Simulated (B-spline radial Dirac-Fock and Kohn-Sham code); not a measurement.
Meitnerium (Z = 109). Method: a Dirac–Hartree–Slater potential of the neutral atom, no hole, surface-current nucleus (computed with a B-spline radial code).

A figure with this caption is to be made: «L3-subshell internal conversion coefficients against transition energy, at the marked points and joined by straight lines (also across edges).» What will it show?

E1 goes from 0.320 at 50.0 keV to 9.80 × 10⁻⁶ at 2000 keV; E2 goes from 428 at 50.0 keV to 2.29 × 10⁻⁵ at 2000 keV; E3 goes from 13400 at 50.0 keV to 5.15 × 10⁻⁵ at 2000 keV; E4 goes from 191000 at 50.0 keV to 1.12 × 10⁻⁴ at 2000 keV.

The result:

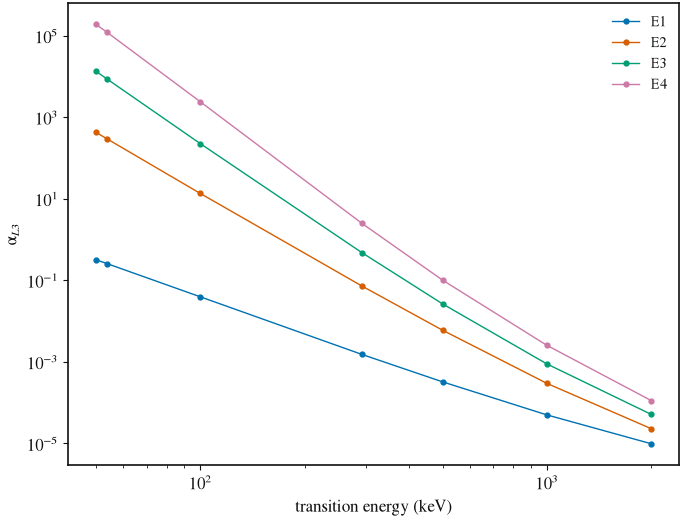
